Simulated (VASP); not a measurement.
## Gap, carriers and strain in BeH2

The runs below take BeH2 at its given cell and follow the band edges through several levels. The cell is generated by rule, not measured, and may not be a known phase.

Method: PBEsol; plane waves and PAW (Be, H), in the first sound run; inputs show where later runs differ, in VASP 6.6.1.

The structure was built from a prototype and need not be the compound's stable phase.

## 1. The structure

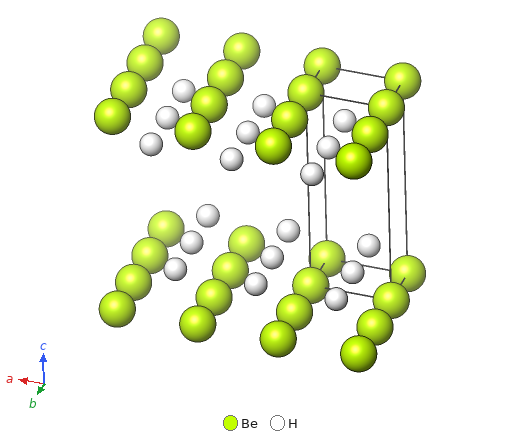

The starting structure, seen from a free direction (beryllium green, hydrogen white). 3×3×1 cells are drawn. Some periodic images of atoms are drawn too.

## 2. Relaxation of the atoms

The cell is kept as given; the atoms are relaxed first, so that no residual force shifts the band edges.

Contents of INCAR:

```
SYSTEM = BeH2
PREC = Accurate
ENCUT = 400
EDIFF = 1E-06
NELM = 100
ISMEAR = 0
SIGMA = 0.02
LREAL = .FALSE.
ALGO = Normal
GGA = PS
NBANDS = 8
LORBIT = 11
LWAVE = .FALSE.
LCHARG = .FALSE.
KPAR = 4
IBRION = 2
NSW = 40
ISIF = 2
EDIFFG = -0.005
```

Contents of POSCAR:

```
BeH2
1.0
    2.6162989530      0.0000000000      0.0000000000
   -1.3081494760      2.2657813570      0.0000000000
    0.0000000000      0.0000000000      5.0362000000
Be H
1 2
Direct
    0.0000000000      0.0000000000      0.0000000000
    0.3333333330      0.6666666670      0.2120840000
    0.6666666670      0.3333333330      0.7879160000
```

Contents of KPOINTS:

```
Automatic mesh
0
Gamma
12 12 6
0 0 0
```

The projector-augmented-wave data sets are Be and H (PBE family, release 64).

Command:

```bash
$ mpirun -np 4 vasp_std
```

The program printed:

```text
[banner, memory and clock lines left out]
running    4 mpi-ranks, on    1 nodes
 distrk:  each k-point on    1 cores,    4 groups
 distr:  one band on    1 cores,    1 groups

 POSCAR found type information on POSCAR BeH
 POSCAR found :  2 types and       3 ions
|                                                                             |
|               ----> ADVICE to this user running VASP <----                  |
|                                                                             |
|     You enforced a specific xc type in the INCAR file but a different       |
|     [... a line on the potential file left out ...]
|     I HOPE YOU KNOW WHAT YOU ARE DOING!                                     |
|                                                                             |

 LDA part: xc-table for (Slater+PW92), standard interpolation
 POSCAR, INCAR and KPOINTS ok, starting setup
 FFT: planning ... GRIDC
 FFT: planning ... GRID_SOFT
 FFT: planning ... GRID
 WAVECAR not read
 entering main loop
       N       E                     dE             d eps       ncg     rms          rms(c)
DAV:   1    -0.561314813745E+01   -0.56131E+01   -0.16090E+03  1608   0.321E+02
DAV:   2    -0.992806538653E+01   -0.43149E+01   -0.43148E+01  2256   0.377E+01
DAV:   3    -0.999673209150E+01   -0.68667E-01   -0.68667E-01  1736   0.515E+00
DAV:   4    -0.999681090208E+01   -0.78811E-04   -0.78811E-04  2632   0.175E-01
DAV:   5    -0.999681090655E+01   -0.44722E-08   -0.44722E-08  1760   0.104E-03    0.279E+00
DAV:   6    -0.984516984892E+01    0.15164E+00   -0.94276E-02  1720   0.128E+00    0.152E+00
DAV:   7    -0.977728244997E+01    0.67887E-01   -0.14705E-01  1848   0.171E+00    0.187E-01
DAV:   8    -0.977806490425E+01   -0.78245E-03   -0.78166E-03  1904   0.369E-01    0.535E-02
DAV:   9    -0.977851309387E+01   -0.44819E-03   -0.43088E-04  1824   0.121E-01    0.251E-02
DAV:  10    -0.977860350620E+01   -0.90412E-04   -0.12699E-04  1976   0.515E-02    0.605E-03
DAV:  11    -0.977860605241E+01   -0.25462E-05   -0.36633E-06  1872   0.116E-02    0.211E-03
DAV:  12    -0.977860626788E+01   -0.21547E-06   -0.62255E-07  2248   0.397E-03
   1 F= -.97786063E+01 E0= -.97786063E+01  d E =-.977861E+01
 curvature:   0.00 expect dE= 0.000E+00 dE for cont linesearch  0.000E+00
 trial: gam= 0.00000 g(F)=  0.142E+00 g(S)=  0.000E+00 ort = 0.000E+00 (trialstep = 0.100E+01)
 search vector abs. value=  0.142E+00
 bond charge predicted
       N       E                     dE             d eps       ncg     rms          rms(c)
DAV:   1    -0.990726329217E+01   -0.12866E+00   -0.22004E+00  1608   0.977E+00    0.232E-01
DAV:   2    -0.990701696536E+01    0.24633E-03   -0.17718E-02  1688   0.971E-01    0.132E-01
DAV:   3    -0.990647195078E+01    0.54501E-03   -0.31081E-03  1824   0.184E-01    0.239E-02
DAV:   4    -0.990647267465E+01   -0.72387E-06   -0.49413E-05  1752   0.469E-02    0.105E-02
DAV:   5    -0.990647352159E+01   -0.84694E-06   -0.71975E-06  2240   0.134E-02
   2 F= -.99064735E+01 E0= -.99064735E+01  d E =-.127867E+00
[... from here on, the cycles between the ionic steps are left out ...]
   3 F= -.10106910E+02 E0= -.10106910E+02  d E =-.328304E+00
   4 F= -.10111571E+02 E0= -.10111571E+02  d E =-.332965E+00
   5 F= -.10111529E+02 E0= -.10111529E+02  d E =-.332923E+00
   6 F= -.10111530E+02 E0= -.10111530E+02  d E =-.711343E-06
   7 F= -.10111532E+02 E0= -.10111532E+02  d E =-.274250E-05
   8 F= -.10111532E+02 E0= -.10111532E+02  d E =-.176288E-07
   9 F= -.10111532E+02 E0= -.10111532E+02  d E =-.653466E-07
  10 F= -.10111532E+02 E0= -.10111532E+02  d E =-.160935E-06
  11 F= -.10111532E+02 E0= -.10111532E+02  d E =-.351812E-06
  12 F= -.10111532E+02 E0= -.10111532E+02  d E =-.732614E-06
  13 F= -.10111533E+02 E0= -.10111533E+02  d E =-.149038E-05
  14 F= -.10111535E+02 E0= -.10111535E+02  d E =-.299029E-05
  15 F= -.10111538E+02 E0= -.10111538E+02  d E =-.592959E-05
  16 F= -.10111543E+02 E0= -.10111543E+02  d E =-.115637E-04
  17 F= -.10111553E+02 E0= -.10111553E+02  d E =-.218564E-04
  18 F= -.10111570E+02 E0= -.10111570E+02  d E =-.385365E-04
 curvature:  -0.99 expect dE=-0.928E-05 dE for cont linesearch -0.928E-05
 ZBRENT: increasing intervall
 opt :   3.5973  next Energy=   -10.111589 (dE=-0.573E-04)
 bond charge predicted
       N       E                     dE             d eps       ncg     rms          rms(c)
DAV:   1    -0.101115882002E+02   -0.17977E-04   -0.14082E-03  1632   0.251E-01    0.709E-03
DAV:   2    -0.101115879115E+02    0.28867E-06   -0.11026E-05  1768   0.234E-02    0.411E-03
DAV:   3    -0.101115875126E+02    0.39891E-06   -0.26181E-06  1880   0.557E-03
  19 F= -.10111588E+02 E0= -.10111588E+02  d E =-.558714E-04
 curvature:  -1.99 expect dE=-0.110E-05 dE for cont linesearch -0.110E-05
 trial: gam=-0.12204 g(F)=  0.551E-06 g(S)=  0.000E+00 ort = 0.387E-05 (trialstep = 0.720E+00)
 search vector abs. value=  0.113E-07
 reached required accuracy - stopping structural energy minimisation
```

Run time: 21 s. Hardware: 4 MPI ranks of AMD EPYC 7R43, shared host; peak memory 0.47 GiB.

The logs omit lines about the potential files and the build; timing stands in the text.

Parts of OUTCAR (step 2):

```text
ion  position               nearest neighbor table
   1  0.000  0.000  0.000-
   2  0.333  0.667  0.212-
   3  0.667  0.333  0.788-

  LATTYP: Found a hexagonal cell.
 ALAT       =     2.6162989530
 C/A-ratio  =     1.9249329264

 Subroutine GETGRP returns: Found 12 space group operations
 (whereof 12 operations were pure point group operations)

The static configuration has the point symmetry D_3d.

 Found    100 irreducible k-points:

   k-points           NKPTS =    100   k-points in BZ     NKDIM =    100   number of bands    NBANDS=      8

   dimension x,y,z NGX =    18 NGY =   18 NGZ =   36
   dimension x,y,z NGXF=    36 NGYF=   36 NGZF=   72

   ENCUT  =  400.0 eV  29.40 Ry    5.42 a.u.   4.27  4.27  8.21*2*pi/ulx,y,z

   NELECT =       4.0000    total number of electrons

 k-points in reciprocal lattice and weights: Automatic mesh
   0.00000000  0.00000000  0.00000000       0.001
   0.08333333  0.00000000  0.00000000       0.007
   0.16666667  0.00000000  0.00000000       0.007
   0.25000000  0.00000000  0.00000000       0.007
   0.33333333 -0.00000000  0.00000000       0.007
   0.41666667  0.00000000  0.00000000       0.007
   0.50000000  0.00000000  0.00000000       0.003
   0.08333333  0.08333333  0.00000000       0.007
   0.16666667  0.08333333  0.00000000       0.014
[...]
0.33333333  0.25000000  0.50000000       0.014
   0.33333333  0.33333333  0.50000000       0.002

 average (electrostatic) potential at core
       1 -40.6253       2 -35.7432       3 -35.7432

 E-fermi :  -2.0333

 k-point     1 :       0.0000    0.0000    0.0000
  band No.  band energies     occupation
      1      -9.9320      2.00000
      2      -4.6390      2.00000
      3       3.1665      0.00000
      4      11.8153      0.00000
      5      11.8153      0.00000
      6      13.5283      0.00000
      7      15.3608      0.00000
    ...

 k-point     2 :       0.0833    0.0000    0.0000
  band No.  band energies     occupation
      1      -9.7788      2.00000
      2      -4.4686      2.00000
      3       3.3407      0.00000
      4      10.7379      0.00000
      5      11.3312      0.00000
      6      12.7756      0.00000
      7      15.4008      0.00000
    ...

 k-point     3 :       0.1667    0.0000    0.0000
  band No.  band energies     occupation
      1      -9.3211      2.00000
      2      -3.9703      2.00000
      3       3.8432      0.00000
      4       8.1047      0.00000
      5      10.3106      0.00000
      6      11.8546      0.00000
      7      14.9444      0.00000
    ...

  Total       -2.9748979     -2.9748979     -0.1464873     -0.0000000      0.0000000     -0.0000000
  in kB     -159.6519816   -159.6519816     -7.8614413     -0.0000000      0.0000000     -0.0000000
  external PRESSURE =    -109.0551348 kB  Pullay stress =       0.0000000 kB

  energy-cutoff  :      400.00
  volume of cell :       29.85
      direct lattice vectors                 reciprocal lattice vectors
     2.616298953  0.000000000  0.000000000     0.382219317  0.220674426  0.000000000
    -1.308149476  2.265781357  0.000000000     0.000000000  0.441348852  0.000000000
     0.000000000  0.000000000  5.036200000     0.000000000  0.000000000  0.198562408

 POSITION                                       TOTAL-FORCE (eV/Angst)
 -----------------------------------------------------------------------------------
      0.00000      0.00000      0.00000        -0.000000      0.000000     -0.000000
     -0.00000      1.51052      0.80395        -0.000000      0.000000     -0.002389
      1.30815      0.75526      4.23225         0.000000     -0.000000      0.002389
 -----------------------------------------------------------------------------------
    total drift:                                0.000000     -0.000000      0.000000

  FREE ENERGIE OF THE ION-ELECTRON SYSTEM (eV)
  ---------------------------------------------------
  free  energy   TOTEN  =       -10.1115875126 eV

  energy  without entropy=      -10.1115875126  energy(sigma->0) =      -10.11158751

 reached required accuracy - stopping structural energy minimisation

 total charge
# of ion       s       p       d       tot
------------------------------------------
    1        0.319   0.519   0.000   0.838
    2        0.541   0.006   0.000   0.548
    3        0.541   0.006   0.000   0.548
--------------------------------------------------
tot          1.402   0.532   0.000   1.933

[... 3 further parts left out ...]
```

The gap is read on the k-mesh alone, so it is an upper bound where the band edges lie off the mesh. The PAW data sets were made with PBE, which is usual practice but a small mismatch for other functionals. The run keeps the 12 symmetry operations of its start, so it cannot find a distortion of lower symmetry.

The steps of the relaxation:

```csv
step,energy less that of the first step (eV),largest force (eV/Å)
1,0.0000,1.2121
2,-0.1279,0.9712
3,-0.3283,0.1521
4,-0.3330,0.0093
5,-0.3329,0.0172
6,-0.3329,0.0171
7,-0.3329,0.0168
8,-0.3329,0.0168
9,-0.3329,0.0168
10,-0.3329,0.0167
11,-0.3329,0.0167
12,-0.3329,0.0166
13,-0.3329,0.0165
14,-0.3329,0.0163
15,-0.3329,0.0159
16,-0.3329,0.0150
17,-0.3329,0.0133
18,-0.3330,0.0099
19,-0.3330,0.0024
```

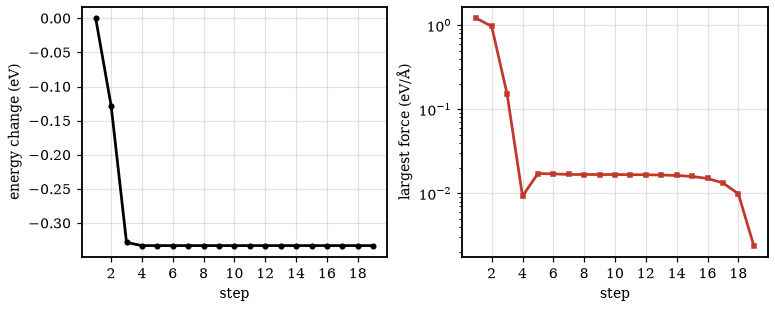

Energy and largest force along the relaxation.

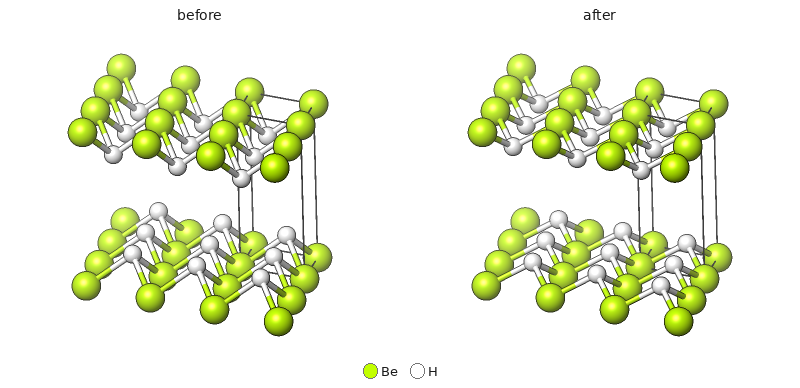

Before and after, at one scale. Bonds to atoms that aren't drawn are left out.

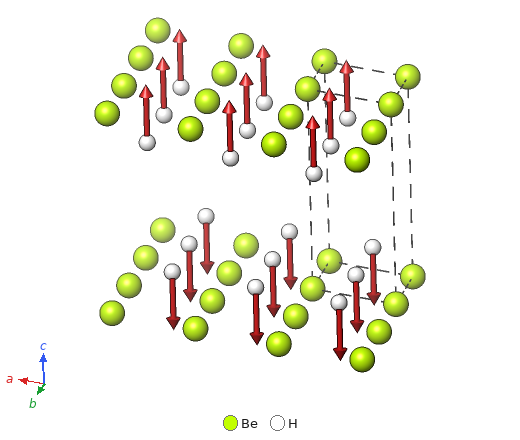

Displacements in the relaxation, exaggerated; the longest in the cell stands for 0.26 Å. 3×3×1 cells are drawn. Some periodic images of atoms are drawn too.

The atoms that moved most (Å):

```csv
atom,dx,dy,dz,length
H3,0.000,0.000,0.264,0.264
H2,0.000,0.000,-0.264,0.264
```

The relaxed structure:

```xyz
3
Lattice="2.6163 0.0000 0.0000 -1.3081 2.2658 0.0000 0.0000 0.0000 5.0362" Properties=species:S:1:pos:R:3 pbc="T T T"
Be    0.0000    0.0000    0.0000
H     0.0000    1.5105    0.8039
H     1.3081    0.7553    4.2323
```

Numbers from this step:

| Property | Result |
| --- | --- |
| SCF cycles | 62 |
| electrons | 4 |
| bands | 8 |
| irreducible k-points | 100 |
| symmetry operations | 12 |
| free energy (TOTEN) | -10.11 eV |
| Fermi energy | -2.033 eV |
| pressure | -10.91 GPa |
| metallic | no |
| valence top at k | 0.25, 0.25, 0 |
| conduction bottom at k | 0.4167, 0, 0.3333 |
| least direct gap at k | 0.4167, 0, 0.3333 |
| gap on the k-mesh | 4.057 eV |
| least direct gap on the k-mesh | 4.204 eV |

The relaxation ends 111 meV an atom lower, with a largest force of 0.0024 eV/Å.

## 3. Bands on a dense mesh

A dense even mesh and a path are solved together, since either alone can miss a band edge.

Changes to INCAR since step 2:

```diff
@@ -10,3 +10,3 @@
 GGA = PS
-NBANDS = 8
+NBANDS = 15
 LORBIT = 11
@@ -15,5 +15,2 @@
 KPAR = 4
-IBRION = 2
-NSW = 40
 ISIF = 2
-EDIFFG = -0.005
```

Contents of POSCAR:

```
BeH2
1.0
    2.6162989530      0.0000000000      0.0000000000
   -1.3081494760      2.2657813570      0.0000000000
    0.0000000000      0.0000000000      5.0362000000
Be H
1 2
Direct
    0.0000000000      0.0000000000      0.0000000000
    0.3333333330      0.6666666670      0.1596339806
    0.6666666670      0.3333333330      0.8403660194
```

Contents of KPOINTS:

```
Automatic mesh
0
Gamma
18 18 8
0 0 0
```

Contents of KPOINTS_OPT:

```
Line mode
24
Line-mode
Reciprocal
  0.00000000   0.00000000   0.00000000 GAMMA
  0.50000000   0.00000000   0.00000000 M

  0.50000000   0.00000000   0.00000000 M
  0.33333333   0.33333333   0.00000000 K

  0.33333333   0.33333333   0.00000000 K
  0.00000000   0.00000000   0.00000000 GAMMA

  0.00000000   0.00000000   0.00000000 GAMMA
  0.00000000   0.00000000   0.50000000 A

  0.00000000   0.00000000   0.50000000 A
  0.50000000   0.00000000   0.50000000 L

  0.50000000   0.00000000   0.50000000 L
  0.33333333   0.33333333   0.50000000 H

  0.33333333   0.33333333   0.50000000 H
  0.00000000   0.00000000   0.50000000 A

  0.50000000   0.00000000   0.50000000 L
  0.50000000   0.00000000   0.00000000 M

  0.33333333   0.33333333   0.00000000 K
  0.33333333   0.33333333   0.50000000 H
```

Command:

```bash
$ mpirun -np 4 vasp_std
```

The program printed:

```text
[banner, memory and clock lines left out]
running    4 mpi-ranks, on    1 nodes
 distrk:  each k-point on    1 cores,    4 groups
 distr:  one band on    1 cores,    1 groups

 POSCAR found type information on POSCAR BeH
 POSCAR found :  2 types and       3 ions
 [... a notice as in an earlier step ...]

 LDA part: xc-table for (Slater+PW92), standard interpolation
 POSCAR, INCAR and KPOINTS ok, starting setup
 FFT: planning ... GRIDC
 FFT: planning ... GRID_SOFT
 FFT: planning ... GRID
 WAVECAR not read
 entering main loop
       N       E                     dE             d eps       ncg     rms          rms(c)
DAV:   1    -0.336178157229E+01   -0.33618E+01   -0.13686E+03  8060   0.167E+02
DAV:   2    -0.103421520895E+02   -0.69804E+01   -0.68350E+01 10826   0.424E+01
DAV:   3    -0.104891319846E+02   -0.14698E+00   -0.14690E+00  9723   0.449E+00
DAV:   4    -0.104892979736E+02   -0.16599E-03   -0.16599E-03  9905   0.170E-01
DAV:   5    -0.104892981916E+02   -0.21803E-06   -0.21804E-06  9856   0.606E-03    0.337E+00
DAV:   6    -0.102247881488E+02    0.26451E+00   -0.14819E-01  9415   0.880E-01    0.182E+00
DAV:   7    -0.101070338897E+02    0.11775E+00   -0.25498E-01 10059   0.123E+00    0.246E-01
DAV:   8    -0.101110610857E+02   -0.40272E-02   -0.67769E-03  8855   0.251E-01    0.676E-02
DAV:   9    -0.101113415140E+02   -0.28043E-03   -0.35974E-04 10528   0.621E-02    0.301E-02
DAV:  10    -0.101115365151E+02   -0.19500E-03   -0.22608E-04  9149   0.366E-02    0.644E-03
DAV:  11    -0.101115402137E+02   -0.36986E-05   -0.52139E-06 10472   0.731E-03    0.434E-03
DAV:  12    -0.101115416239E+02   -0.14102E-05   -0.17076E-06  9429   0.427E-03    0.411E-04
DAV:  13    -0.101115416071E+02    0.16872E-07   -0.21330E-08  7567   0.640E-04
   1 F= -.10111542E+02 E0= -.10111542E+02  d E =-.664534E-18
 Start KPOINTS_OPT (optional k-point list driver)
k-point batch [1-216\216]
       N       E                     dE             ncg
DAV:   1    -0.287833493161E+04   -0.29357E+05     6488
DAV:   2    -0.428041884711E+04   -0.14021E+04     8744
DAV:   3    -0.430945616815E+04   -0.29037E+02     7971
DAV:   4    -0.430948391014E+04   -0.27742E-01     8245
DAV:   5    -0.430948394124E+04   -0.31094E-04     8118
DAV:   6    -0.430948394129E+04   -0.56546E-07     6955
```

Run time: 21 s. Hardware: 4 MPI ranks; peak memory 0.82 GiB.

From OUTCAR (step 3):

```text
The static configuration has the point symmetry D_3d.

 Found    266 irreducible k-points:

   k-points           NKPTS =    266   k-points in BZ     NKDIM =    266   number of bands    NBANDS=     15

   NELECT =       4.0000    total number of electrons

 E-fermi :  -1.9574

 k-point     1 :       0.0000    0.0000    0.0000
  band No.  band energies     occupation
      1      -9.9321      2.00000
      2      -4.6390      2.00000
      3       3.1666      0.00000
      4      11.8151      0.00000
      5      11.8151      0.00000
      6      13.5283      0.00000
      7      15.3607      0.00000
    ...

 k-point     2 :       0.0556   -0.0000    0.0000
  band No.  band energies     occupation
      1      -9.8642      2.00000
      2      -4.5630      2.00000
      3       3.2442      0.00000
      4      11.3542      0.00000
      5      11.5865      0.00000
      6      13.0845      0.00000
      7      15.3759      0.00000
    ...

  Total       -2.9751382     -2.9751382     -0.1462312     -0.0000000      0.0000000      0.0000000
  in kB     -159.6648787   -159.6648787     -7.8477002     -0.0000000      0.0000000      0.0000000
  external PRESSURE =    -109.0591526 kB  Pullay stress =       0.0000000 kB

 POSITION                                       TOTAL-FORCE (eV/Angst)
 -----------------------------------------------------------------------------------
      0.00000      0.00000      0.00000        -0.000000      0.000000     -0.000000
     -0.00000      1.51052      0.80395         0.000000      0.000000     -0.002268
      1.30815      0.75526      4.23225        -0.000000     -0.000000      0.002268
 -----------------------------------------------------------------------------------
    total drift:                               -0.000000      0.000000     -0.000000

  FREE ENERGIE OF THE ION-ELECTRON SYSTEM (eV)
  ---------------------------------------------------
  free  energy   TOTEN  =       -10.1115416071 eV

  energy  without entropy=      -10.1115416071  energy(sigma->0) =      -10.11154161

[... 6 parts as in an earlier step ...]

[... 7 further parts left out ...]
```

This step gave:

| Quantity | Value |
| --- | --- |
| SCF cycles | 13 |
| bands | 15 |
| irreducible k-points | 266 |
| Fermi energy | -1.957 eV |
| least gap on mesh and path | 3.983 eV |
| least direct gap on mesh and path | 4.224 eV |
| valence top at k | 0.2319, 0.2319, 0 |
| conduction bottom at k | 0.4130, 0, 0.5 |
| least direct gap at k | 0.3889, 0, 0.25 |

The electronic bands at the labelled points (eV, zero at the valence-band top; v1 is the highest filled band, c1 the lowest empty one):

```csv
point,v2,v1,c1,c2,c3,c4
Γ,-7.88,-2.58,5.22,13.87,13.87,15.58
M,-3.81,-0.58,5.43,5.64,9.84,11.46
K,-1.78,-1.78,4.98,7.35,8.36,8.36
Γ,-7.88,-2.58,5.22,13.87,13.87,15.58
A,-7.77,-3.12,8.33,10.32,13.88,13.88
L,-3.77,-0.55,4.88,5.24,9.86,13.89
H,-1.75,-1.75,5.20,6.87,7.73,7.73
A,-7.77,-3.12,8.33,10.32,13.88,13.88
jump to L,-3.77,-0.55,4.88,5.24,9.86,13.89
M,-3.81,-0.58,5.43,5.64,9.84,11.46
jump to K,-1.78,-1.78,4.98,7.35,8.36,8.36
H,-1.75,-1.75,5.20,6.87,7.73,7.73
```

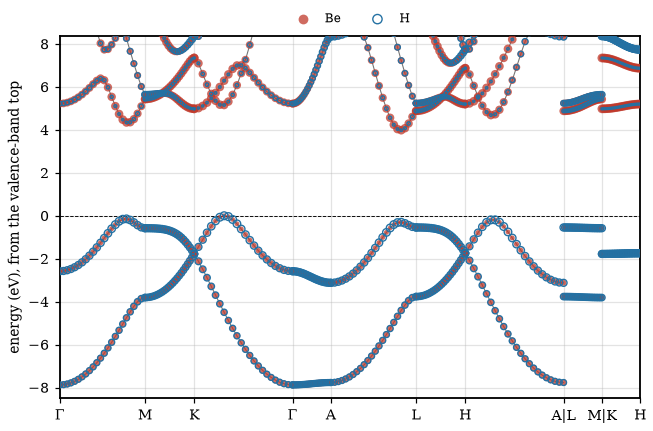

Electronic bands along the path; dots are coloured as in the legend, and their area grows with the weight.

The path shows an indirect gap of 3.98 eV (valence top between K and Γ, conduction bottom between A and L). The least direct gap is 4.28 eV.

(Part 1 of 8 ends here.)

[Lines on the potential files, build, host, timing and source positions are cut from VASP's logs without a mark.]

[Logs are printed without paths, hosts, clocks, repeated set-up lines and the standing remarks that a program may print on its own settings, such as how far it seeks lower states.]

[Hosts, paths, dates, database ids (printed as entryN), source tags and the programs' standing remarks are cut or masked in the printed files.]

[In band tables of VASP the shares of atoms and orbitals are scaled to a sum of 1 inside the atoms' spheres.]
